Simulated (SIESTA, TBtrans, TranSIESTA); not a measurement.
# Green-function transport: 11 atomic layers of ZnSe(001), Se-terminated, between Ag(100) leads (relaxed at zero bias, lead layers held), part 2 of 4

Aim: how much does the transmission of 11 atomic layers of ZnSe(001), Se-terminated, between Ag(100) leads (relaxed at zero bias, lead layers held) hang on the level of theory, and what does each level cost? The current runs along the third cell vector; the first and last atoms are layers of the leads.

SIESTA 5.4.2, TranSIESTA 5.4.2 and TBtrans 5.4.2; PBE, numerical atomic orbitals (DZP), PseudoDojo norm-conserving files converted to PSML; other levels are named step by step (the session's first sound run).

So far. Step 2 (Relaxing the channel): The path lists 13 of the run's 14 geometries; the energy of the last one is missing from the table. From the first geometry to the last the energy changes by -0.127 eV. Step 3 (The electrode): SIESTA lists orbital radii in bohr. The longest on the lead's atoms, 6.90 bohr, is 3.65 Å, so two such orbitals overlap up to 7.30 Å; the nearest atoms of layers two apart are 10.58 Å apart.

**4. The junction at zero bias**

This step: PBE, numerical atomic orbitals (DZP), PseudoDojo norm-conserving files converted to PSML; open system by non-equilibrium Green functions (TranSIESTA 5.4.2).

System of this step: 11 atomic layers of ZnSe(001), Se-terminated, between Ag(100) leads as built, then relaxed. The cell holds 37 atoms: 26 Ag, 6 Se and 5 Zn. Cell: a = 4.150 Å, b = 4.150 Å, c = 42.508 Å, α = 90.0°, β = 90.0°, γ = 90.0°. Regions: left electrode layer, 8 atoms (8 Ag); scattering region, 21 atoms (10 Ag, 6 Se and 5 Zn); right electrode layer, 8 atoms (8 Ag). The structure's axis is c.

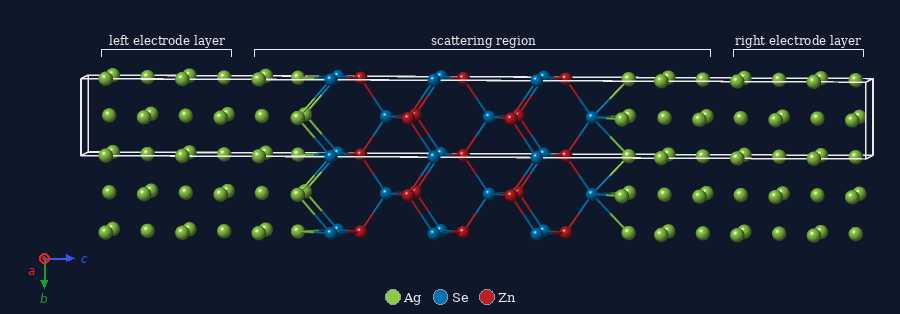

The cell of this step (silver green, selenium blue, zinc red). 1×2×1 cells are drawn. Some periodic images of atoms are drawn too.

Now the junction itself. A periodic cycle gives a start, then the density is found from Green functions with open boundaries, summed on a complex contour that starts below the deepest valence shell.

DEV.fdf reads:

```
SystemLabel DEV
NumberOfAtoms 37
NumberOfSpecies 3
%block ChemicalSpeciesLabel
  1 47 Ag
  2 34 Se
  3 30 Zn
%endblock ChemicalSpeciesLabel
LatticeConstant 1.0 Ang
%block LatticeVectors
  4.150000 0.000000 0.000000
  0.000000 4.150000 0.000000
  0.000000 0.000000 42.507893
%endblock LatticeVectors
AtomicCoordinatesFormat Ang
%block AtomicCoordinatesAndAtomicSpecies
  0.000000 0.000000 1.037500 1
  2.075000 2.075000 1.037500 1
  2.075000 0.000000 3.112500 1
  0.000000 2.075000 3.112500 1
  0.000000 0.000000 5.187500 1
  2.075000 2.075000 5.187500 1
  2.075000 0.000000 7.262500 1
  0.000000 2.075000 7.262500 1
  0.000000 0.000000 9.324841 1
  2.075000 2.075000 9.309007 1
  2.075000 -0.000000 11.263598 1
  0.000000 2.075000 11.439461 1
  0.000000 0.000000 13.237017 2
  2.075000 0.000001 14.660829 3
  2.075000 2.075000 16.043939 2
  0.000000 2.075000 17.428669 3
  -0.000001 -0.000000 18.817279 2
  2.075001 -0.000000 20.217847 3
  2.075000 2.075000 21.617906 2
  -0.000000 2.075000 23.004498 3
  0.000000 -0.000000 24.389307 2
  2.074998 -0.000000 25.769529 3
  2.075000 2.074999 27.196495 2
  2.075000 -0.000000 29.170464 1
  0.000000 2.075000 28.995226 1
  0.000000 0.000000 31.130854 1
  2.075000 2.075000 31.115760 1
  2.075004 -0.000004 33.193259 1
  0.000000 2.075000 33.192553 1
  0.000000 0.000000 35.245393 1
  2.075000 2.075000 35.245393 1
  2.075000 0.000000 37.320393 1
  0.000000 2.075000 37.320393 1
  0.000000 0.000000 39.395393 1
  2.075000 2.075000 39.395393 1
  2.075000 0.000000 41.470393 1
  0.000000 2.075000 41.470393 1
%endblock AtomicCoordinatesAndAtomicSpecies
XC.Functional GGA
XC.Authors PBE
PAO.BasisSize DZP
PAO.EnergyShift 0.01 Ry
PAO.SplitNorm 0.15
Mesh.Cutoff 300 Ry
ElectronicTemperature 300 K
Spin non-polarized
MaxSCFIterations 200
SCF.MustConverge true
SCF.DM.Tolerance 0.002
SCF.H.Tolerance 0.03 eV
TS.SCF.DM.Tolerance 0.0001
TS.SCF.H.Tolerance 2.205e-04 Ry
SCF.Mixer.Method Pulay
SCF.Mixer.Weight 0.05
SCF.Mixer.History 10
WriteMullikenPop 1
%block kgrid.MonkhorstPack
  6 0 0 0.0
  0 6 0 0.0
  0 0 2 0.0
%endblock kgrid.MonkhorstPack
%block TS.Elecs
  Left
  Right
%endblock TS.Elecs
%block TS.Elec.Left
  HS ELEC.TSHS
  DM-init bulk
  chemical-potential Left
  semi-inf-direction -A3
  electrode-position 1
  bulk true
  Eta 0.0001 eV
  Out-of-core true
  tbt.Out-of-core false
%endblock TS.Elec.Left
%block TS.Elec.Right
  HS ELEC.TSHS
  DM-init bulk
  chemical-potential Right
  semi-inf-direction +A3
  electrode-position end -1
  bulk true
  Eta 0.0001 eV
  Out-of-core true
  tbt.Out-of-core false
%endblock TS.Elec.Right
%block TS.ChemPots
  Left
  Right
%endblock TS.ChemPots
%block TS.ChemPot.Left
  mu V/2
  contour.eq
    begin
      C-Left
      T-Left
    end
%endblock TS.ChemPot.Left
%block TS.Contour.C-Left
  part circle
  from -150.0 eV + V/2 to -10 kT + V/2
  points 40
  method g-legendre
%endblock TS.Contour.C-Left
%block TS.Contour.T-Left
  part tail
  from prev to inf
  points 10
  method g-fermi
%endblock TS.Contour.T-Left
%block TS.ChemPot.Right
  mu -V/2
  contour.eq
    begin
      C-Right
      T-Right
    end
%endblock TS.ChemPot.Right
%block TS.Contour.C-Right
  part circle
  from -150.0 eV - V/2 to -10 kT - V/2
  points 40
  method g-legendre
%endblock TS.Contour.C-Right
%block TS.Contour.T-Right
  part tail
  from prev to inf
  points 10
  method g-fermi
%endblock TS.Contour.T-Right
TS.Elecs.Neglect.Principal true
TS.Contours.Eq.Pole 2.5 eV
%block TS.Contours.nEq
  neq
%endblock TS.Contours.nEq
%block TS.Contour.nEq.neq
  part line
  from -|V|/2 - 5 kT to |V|/2 + 5 kT
  delta 0.02 eV
  method mid-rule
%endblock TS.Contour.nEq.neq
Diag.ParallelOverK true
SaveElectrostaticPotential true
DM.UseSaveDM true
SolutionMethod transiesta
TS.Voltage 0 eV
TS.SCF.dQ.Converge false
TS.Contours.nEq.Eta 0.005 eV
```

Command:

```bash
OMP_NUM_THREADS=1 mpirun -n 4 siesta DEV.fdf > dzp.scf0.out
```

What it wrote:

```text
[set-up: chosen lines alone; mixer, timer, moment and ruler lines and repeats of a warning are left out throughout]
                           *  WELCOME TO SIESTA  *
reinit: Reading from file DEV.fdf
reinit: System Label: DEV
Semicore shell(s) with  8 electrons included in the valence for Ag
Semicore shell(s) with 10 electrons included in the valence for Se
Semicore shell(s) with  8 electrons included in the valence for Zn
# WARNING: This information might be incomplete!
siesta: System type = bulk
initatomlists: Number of atoms, orbitals, and projectors:     37   697   666
redata: Spin configuration                          = none
redata: Mesh Cutoff                                 =   300.0000 Ry
redata: Max. number of SCF Iter                     =      200
Total number of electrons:   690.000000
siesta: k-grid: Number of k-points = 46
Electrode: Left has very few k-points in the semi-infinite direction, at least 20 is recommended.
ts: Voltage                                         =    0.0000 Volts
ts: Electronic temperature                          =  300.000000 K
ts: Solution method                                 =    BTD
ts:           >> Electrodes <<
ts: >> Left
ts:   Semi-infinite direction for electrode         = negative wrt. E3
ts:   Chemical shift                                =    0.000000 eV
ts:   Electronic temperature                        =  300.000000 K
ts:   Bulk H, S in electrode region                 =    T
ts: >> Right
ts:   Semi-infinite direction for electrode         = positive wrt. E3
ts:   Chemical shift                                =    0.000000 eV
ts:   Electronic temperature                        =  300.000000 K
ts:   Bulk H, S in electrode region                 =    T
ts:            >> Residual contour <<
ts:    Number of poles                              =   16
ts:          >> Equilibrium contour <<
 Left principal cell is perfect!
 Right principal cell is perfect!
Attempting to read DM, EDM from TSDE file... Failed...
Attempting to read DM from file... Failed...
transiesta: Initialization run using siesta
InitMesh: MESH = 48 x 48 x 450 = 1036800
InitMesh: Mesh cutoff (required, used) =   300.000   309.733 Ry
[...]
iscf     Eharris(eV)        E_KS(eV)     FreeEng(eV)     dDmax    Ef(eV) dHmax(eV)
   scf:    1  -157185.395072  -157640.866670  -157640.912621  1.476445 -0.212953 65.256965
   scf:    2  -157692.599704  -157699.785271  -157699.803540  0.201163 -0.830563 75.851863
   scf:    3  -157745.558781  -157743.989860  -157744.009866  0.354338 -0.570301 37.157136
   scf:    4  -157778.706356  -157761.781555  -157761.802186  0.064392 -0.764475 36.237045
   scf:    5  -157876.354244  -157829.301473  -157829.328567  0.381049 -1.665870 41.168341
   scf:    6  -157841.114630  -157838.673246  -157838.702226  0.057726 -1.761839 37.611778
   scf:    7  -157868.196189  -157858.989097  -157859.011287  0.299294 -2.390429 35.952680
   scf:    8  -157868.756860  -157864.805790  -157864.825996  0.038121 -2.529846 18.869589
   scf:    9  -157867.208940  -157866.767748  -157866.789053  0.041240 -2.699015  2.506582
   scf:   10  -157866.796517  -157866.806410  -157866.827710  0.015936 -2.710032  1.228491
   scf:   11  -157866.761878  -157866.800759  -157866.821357  0.012624 -2.718683  2.600238
   scf:   12  -157866.819342  -157866.843164  -157866.864189  0.011056 -2.733827  0.527059
   scf:   13  -157866.841719  -157866.848372  -157866.870015  0.015791 -2.740754  0.871699
   scf:   14  -157866.858267  -157866.859486  -157866.881010  0.008082 -2.756806  0.462363
   scf:   15  -157866.859923  -157866.859940  -157866.881517  0.002483 -2.756625  0.583351
   scf:   16  -157866.860801  -157866.861569  -157866.883402  0.005349 -2.765172  0.183013
   scf:   17  -157866.862768  -157866.862300  -157866.884178  0.002391 -2.769419  0.068528
   scf:   18  -157866.862632  -157866.862497  -157866.884438  0.002403 -2.775502  0.055660
   scf:   19  -157866.862558  -157866.862533  -157866.884483  0.000416 -2.776473  0.019369
SCF Convergence by DM+H criterion
max |DM_out - DM_in|         :     0.0004160624
max |H_out - H_in|      (eV) :     0.0193685208
SCF cycle converged after 19 iterations
[...]
*  WELCOME TO TRANSIESTA  *
[...]
transiesta: Initializing bulk DM in electrodes.
[...]
transiesta: Charge distribution, target =    690.00000
Total charge                  [Q]  :    689.99957
Device                        [D]  :    385.30516
Left                          [E1] :   151.30580
Left                 / device [C1] :     0.66618
Right                         [E2] :   151.30580
Right                / device [C2] :     0.72243
Other                         [O]  :      0.69420
Excess charge                [dQ]  : -4.28775E-04
ts-q:         D        E1        C1        E2        C2         dQ
ts-q:   385.532   151.306     1.063   151.306     1.086  0.987E+00
[...]
iscf     Eharris(eV)        E_KS(eV)     FreeEng(eV)     dDmax    Ef(eV) dHmax(eV)
ts-scf:    1  -180083.537478  -180077.220542  -180077.220542  0.152898 -2.776473 15.615990
ts-q:   385.897   151.306     0.120   151.306    -0.093 -0.770E+00
ts-scf:    2  -179967.558827  -180029.259376  -180029.259376  0.203100 -2.776473 31.355245
[... further lines left out ...]
ts-q:   385.314   151.306     0.844   151.306     0.882  0.346E+00
ts-scf:   11  -180075.042596  -180073.753100  -180073.753100  0.005474 -2.776473  4.551915
ts-q:   385.241   151.306     0.762   151.306     0.785  0.931E-01
ts-scf:   12  -180067.620571  -180070.919072  -180070.919072  0.027393 -2.776473  1.178068
ts-q:   385.245   151.306     0.763   151.306     0.785  0.987E-01
ts-scf:   13  -180070.829233  -180070.872078  -180070.872078  0.000935 -2.776473  1.207471
ts-q:   385.220   151.306     0.722   151.306     0.728 -0.244E-01
ts-scf:   14  -180067.271966  -180069.130420  -180069.130420  0.011756 -2.776473  0.559877
ts-q:   385.226   151.306     0.732   151.306     0.745  0.940E-02
ts-scf:   15  -180070.149971  -180069.635126  -180069.635126  0.002936 -2.776473  0.140925
ts-q:   385.225   151.306     0.729   151.306     0.744  0.461E-02
ts-scf:   16  -180069.484062  -180069.560818  -180069.560818  0.000651 -2.776473  0.116650
ts-q:   385.231   151.306     0.736   151.306     0.755  0.277E-01
ts-scf:   17  -180070.078338  -180069.814786  -180069.814786  0.002343 -2.776473  0.209724
ts-q:   385.228   151.306     0.732   151.306     0.749  0.149E-01
ts-scf:   18  -180069.451292  -180069.636583  -180069.636583  0.001144 -2.776473  0.026936
ts-q:   385.226   151.306     0.730   151.306     0.744  0.612E-02
ts-scf:   19  -180069.391496  -180069.516254  -180069.516254  0.000777 -2.776473  0.098873
ts-q:   385.228   151.306     0.731   151.306     0.747  0.127E-01
ts-scf:   20  -180069.695874  -180069.604603  -180069.604603  0.000672 -2.776473  0.002765
ts-q:   385.228   151.306     0.732   151.306     0.748  0.135E-01
ts-scf:   21  -180069.629134  -180069.616669  -180069.616669  0.000108 -2.776473  0.009447
ts-q:   385.228   151.306     0.732   151.306     0.748  0.128E-01
ts-scf:   22  -180069.595996  -180069.606494  -180069.606494  0.000053 -2.776473  0.000318
SCF Convergence by DM+H criterion
max |DM_out - DM_in|         :     0.0000530207
max |H_out - H_in|      (eV) :     0.0003183247
     Q(TS) - Q(dev)          :     0.0128325155
SCF cycle converged after 22 iterations
[...]
siesta: E_KS(eV) =          -157866.2705
[...]
Max    1.471550    constrained
[...]
Max    1.471550    constrained
[...]
transiesta: Charge distribution, target =    690.00000
Total charge                  [Q]  :    690.01283
Device                        [D]  :    385.22791
Left                          [E1] :   151.30580
Left                 / device [C1] :     0.73157
Right                         [E2] :   151.30580
Right                / device [C2] :     0.74756
Other                         [O]  :      0.69420
Excess charge                [dQ]  :  1.28325E-02
[...]
siesta: Final energy (eV):
siesta:  Band Struct. =  -23681.163144
siesta:       Kinetic =   62945.548941
siesta:       Hartree =  101995.968767
siesta:         Edftu =       0.000000
siesta:       Eso     =       0.000000
siesta:    Ext. field =       0.000000
siesta:         Exch. =  -22139.473071
siesta:         Corr. =   -1258.722985
siesta:     Bulk bias =       0.000000
siesta:   Exch.-corr. =  -23398.196056
siesta:  Ion-electron = -270676.403255
siesta:       Ion-ion =  -28733.188908
siesta:       Ekinion =       0.000000
siesta: D3 dispersion =       0.000000
siesta:         Total = -157866.270511
ts:         E-dN  =       0.000000
ts:     Band Stru =  -13844.207158
ts:       Kinetic =   39895.195456
ts:      Ion-elec = -269829.385754
ts:         Total = -180069.606494
siesta:         Fermi =      -2.776473
[...]
WARNING: BASIS_ENTHALPY and BASIS_HARRIS_ENTHALPY files are deprecated. They will be removed in future releases.
[...]
Job completed
Job completed
```

The job ended after 9.8 min (4 MPI ranks of Arm Neoverse V2, shared host; peak memory 1.4 GiB).

This step gave:

| Property | Result |
| --- | --- |
| orbitals | 697 |
| excess charge of the open region | 0.0128 e |

The open region is not held to a fixed charge; it ends 0.013 electron over neutrality, which is small.

**5. Transmission at zero bias**

This step: PBE, numerical atomic orbitals (DZP), PseudoDojo norm-conserving files converted to PSML; open system by non-equilibrium Green functions (TBtrans 5.4.2).

With the Hamiltonian fixed, the transmission follows on an energy grid along the real axis; no further self-consistency is needed.

TBT.fdf reads:

```
TS.Voltage 0 eV
%block TBT.k
  12 0 0 0.0
  0 12 0 0.0
  0 0 1 0.0
%endblock TBT.k
%block TBT.Contour.line
  from -0.62 eV to 0.62 eV
  delta 0.04 eV
  method mid-rule
%endblock TBT.Contour.line
TBT.T.Bulk true
TBT.DOS.Gf true
TBT.T.Eig 0
TBT.Elecs.Eta 0.0001 eV
%include DEV.fdf
```

Command:

```bash
OMP_NUM_THREADS=1 mpirun -n 4 tbtrans TBT.fdf > dzp.tbt0.out
```

What it wrote:

```text
[set-up: chosen lines alone; mixer, timer, moment and ruler lines and repeats of a warning are left out throughout]
                           *  WELCOME TO TBtrans  *
reinit: Reading from file TBT.fdf
reinit: System Label: DEV
tbt: Number of transport k-points = 74
tbt: Electronic temperature (reference)             =  300.0000 K
tbt: No applied bias
tbt:           >> Electrodes <<
tbt: >> Left
tbt:   Chemical shift                               =    0.000000 eV
tbt:   Electronic temperature                       =  300.000000 K
tbt:   Electrode self-energy imaginary Eta          =  0.1000E-03 eV
tbt: >> Right
tbt:   Chemical shift                               =    0.000000 eV
tbt:   Electronic temperature                       =  300.000000 K
tbt:   Electrode self-energy imaginary Eta          =  0.1000E-03 eV
ts:              >> TBtrans contour <<
 Left principal cell is perfect!
 Right principal cell is perfect!
Region (21): [A]-device
  [ 9 -- 29 ]
  [ 1 -- 8 ]
  [ 9 -- 14 ]
  [ 30 -- 37 ]
  [ 23 -- 29 ]
Region (5): [TRI] device region
tbt: [memory] sum of electrode and sparse: 11.975 MB
tbt: Estimated file size of DEV.TBT.nc: 6.135 MB
[...]
Currents (ensure entire Fermi function window):
Left -> Right, V [V] / I [A]:  0.00000     V /  0.00000     A
Left -> Right, V [V] / P [W]:  0.00000     V /  0.00000     W
```

Run time: 3.3 min. Hardware: 4 MPI ranks; peak memory 0.23 GiB.

Numbers from this step:

- transmission at the Fermi level: 0.002059
- open channels of the lead: 1.840
- conductance: 0.002072 G₀
- conductance per area: 9.32e11 S/m²
- thermopower: -6.447 μV/K

One spin. The transmission by energy, zero at the Fermi level:

| energy (eV) | transmission |
| --- | --- |
| -0.600 | 0.00293 |
| -0.480 | 0.00223 |
| -0.320 | 0.00194 |
| -0.200 | 0.00188 |
| -0.080 | 0.00195 |
| 0.000 | 0.00206 |
| 0.080 | 0.00224 |
| 0.200 | 0.00267 |
| 0.320 | 0.00341 |
| 0.480 | 0.00524 |
| 0.600 | 0.00769 |

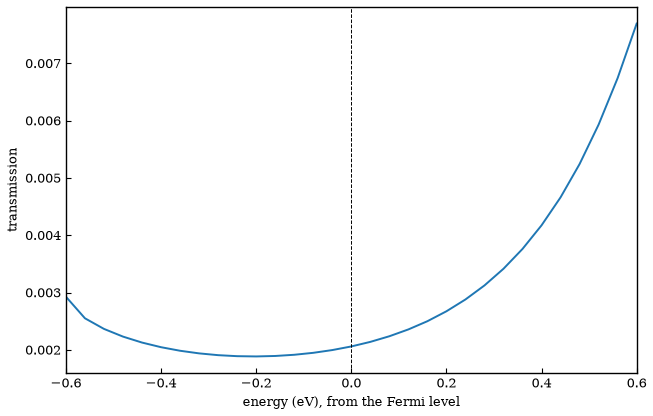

Transmission, plotted against energy.

At the mean Fermi level; k in fractions of b1, b2. Transmission by k, the first 40 of 74 rows:

| k1 | k2 | weight | t |
| --- | --- | --- | --- |
| -0.4167 | 0 | 0.01389 | 0.002577 |
| -0.3333 | 0 | 0.01389 | 0.002244 |
| -0.25 | 0 | 0.01389 | 0.001904 |
| -0.1667 | 0 | 0.01389 | 3.43e-4 |
| -0.08333 | 0 | 0.01389 | 0.01858 |
| 0 | 0 | 0.006944 | 0.1622 |
| 0.5 | 0 | 0.006944 | 0.002999 |
| -0.4167 | 0.08333 | 0.01389 | 7.07e-4 |
| -0.3333 | 0.08333 | 0.01389 | 6.24e-4 |
| -0.25 | 0.08333 | 0.01389 | 5.46e-4 |
| -0.1667 | 0.08333 | 0.01389 | 2.34e-4 |
| -0.08333 | 0.08333 | 0.01389 | 0.001242 |
| 0 | 0.08333 | 0.01389 | 0.01858 |
| 0.08333 | 0.08333 | 0.01389 | 0.001242 |
| 0.1667 | 0.08333 | 0.01389 | 2.34e-4 |
| 0.25 | 0.08333 | 0.01389 | 5.46e-4 |
| 0.3333 | 0.08333 | 0.01389 | 6.24e-4 |
| 0.4167 | 0.08333 | 0.01389 | 7.07e-4 |
| 0.5 | 0.08333 | 0.01389 | 7.49e-4 |
| -0.4167 | 0.1667 | 0.01389 | 2.64e-6 |
| -0.3333 | 0.1667 | 0.01389 | 9.24e-6 |
| -0.25 | 0.1667 | 0.01389 | 1.44e-5 |
| -0.1667 | 0.1667 | 0.01389 | 7.56e-6 |
| -0.08333 | 0.1667 | 0.01389 | 2.36e-4 |
| 0 | 0.1667 | 0.01389 | 3.47e-4 |
| 0.08333 | 0.1667 | 0.01389 | 2.36e-4 |
| 0.1667 | 0.1667 | 0.01389 | 7.56e-6 |
| 0.25 | 0.1667 | 0.01389 | 1.44e-5 |
| 0.3333 | 0.1667 | 0.01389 | 9.24e-6 |
| 0.4167 | 0.1667 | 0.01389 | 2.64e-6 |
| 0.5 | 0.1667 | 0.01389 | 1.86e-8 |
| -0.4167 | 0.25 | 0.01389 | 5.67e-6 |
| -0.3333 | 0.25 | 0.01389 | 2.85e-6 |
| -0.25 | 0.25 | 0.01389 | 6.86e-8 |
| -0.1667 | 0.25 | 0.01389 | 1.45e-5 |
| -0.08333 | 0.25 | 0.01389 | 5.73e-4 |
| 0 | 0.25 | 0.01389 | 0.001995 |
| 0.08333 | 0.25 | 0.01389 | 5.73e-4 |
| 0.1667 | 0.25 | 0.01389 | 1.45e-5 |
| 0.25 | 0.25 | 0.01389 | 6.86e-8 |

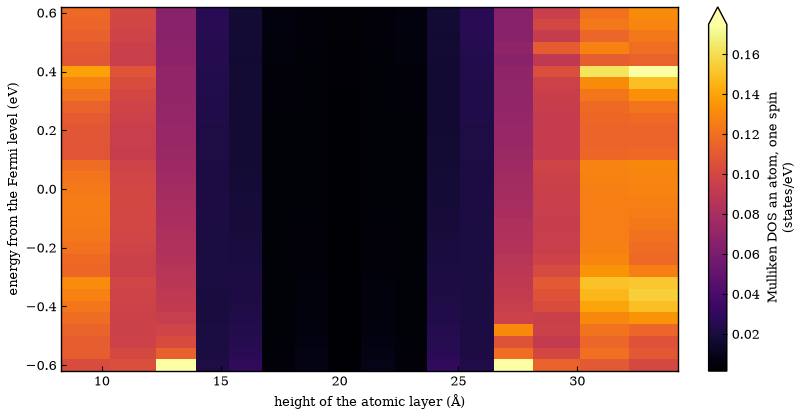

Mulliken DOS an atom, one spin over height of the atomic layer and energy from the Fermi level.

One spin. Open channels of the lead against energy, zero at the Fermi level:

| energy (eV) | open channels of the lead |
| --- | --- |
| -0.600 | 1.67 |
| -0.520 | 1.70 |
| -0.440 | 1.76 |
| -0.400 | 1.76 |
| -0.320 | 1.81 |
| -0.240 | 1.78 |
| -0.160 | 1.84 |
| -0.120 | 1.84 |
| -0.040 | 1.84 |
| 0.000 | 1.84 |
| 0.040 | 1.84 |
| 0.120 | 1.78 |
| 0.160 | 1.78 |
| 0.240 | 1.87 |
| 0.320 | 1.92 |
| 0.400 | 1.98 |
| 0.440 | 1.87 |
| 0.520 | 1.92 |
| 0.600 | 1.92 |

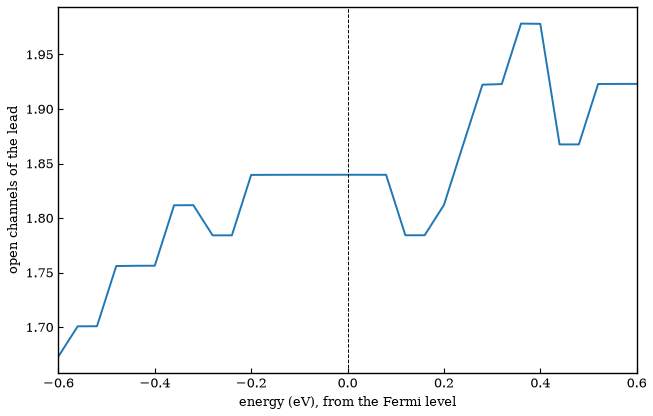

Open channels of the lead, plotted against energy.

One spin; device region. Table of density of states, device by energy, zero at the Fermi level; read off at these points:

| energy (eV) | density of states, device (states/eV) |
| --- | --- |
| -0.600 | 1.62 |
| -0.520 | 1.37 |
| -0.440 | 1.45 |
| -0.400 | 1.51 |
| -0.320 | 1.56 |
| -0.240 | 1.38 |
| -0.160 | 1.39 |
| -0.120 | 1.39 |
| -0.040 | 1.40 |
| 0.000 | 1.40 |
| 0.040 | 1.40 |
| 0.120 | 1.30 |
| 0.160 | 1.29 |
| 0.240 | 1.31 |
| 0.320 | 1.38 |
| 0.400 | 1.68 |
| 0.440 | 1.28 |
| 0.480 | 1.37 |
| 0.520 | 1.33 |
| 0.600 | 1.37 |

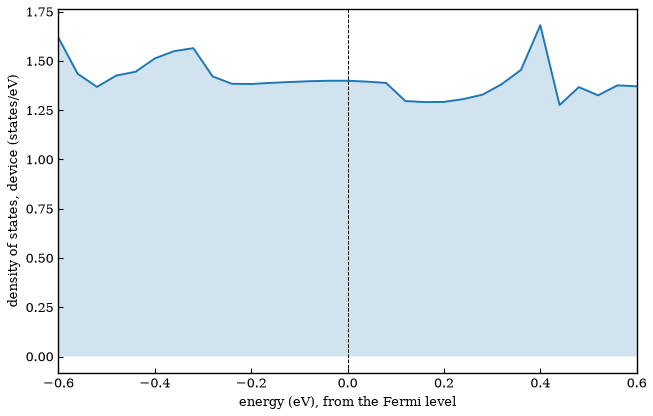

Density of states, device, plotted against energy.

The conductance is 0.00207 G0. The thermopower is negative, since T(E) rises through the Fermi level. A single transverse k-point gives 55 % of T at the Fermi level, so the value hangs on the mesh. By hand: With G0 = 2e²/h = 77.48 µS, G = 0.00207 × 77.48 µS = 0.161 µS, a resistance of 6.23 MΩ a cell. Mott's formula S = −(π²k²T/3e) d ln T/dE has the factor 7.33 µV/K × eV at 300 K; T(−0.05 eV) = 0.001984 and T(+0.05 eV) = 0.002163 give a slope of 0.866 per eV and S ≈ -6.35 µV/K, against -6.45 from the full integral. Per area that is a resistance of 1.07 Ω µm². The largest transmission lies at normal incidence, 0.16.

(Continued in part 3 of 4.)

[Logs are printed without paths, hosts, clocks, repeated set-up lines and the standing remarks that a program may print on its own settings, such as how far it seeks lower states.]

[Hosts, paths, dates, database ids (printed as entryN), source tags and the programs' standing remarks are cut or masked in the printed files.]

[The hand estimate by Mott's formula is printed only where it lies within 25 % of the full integral.]
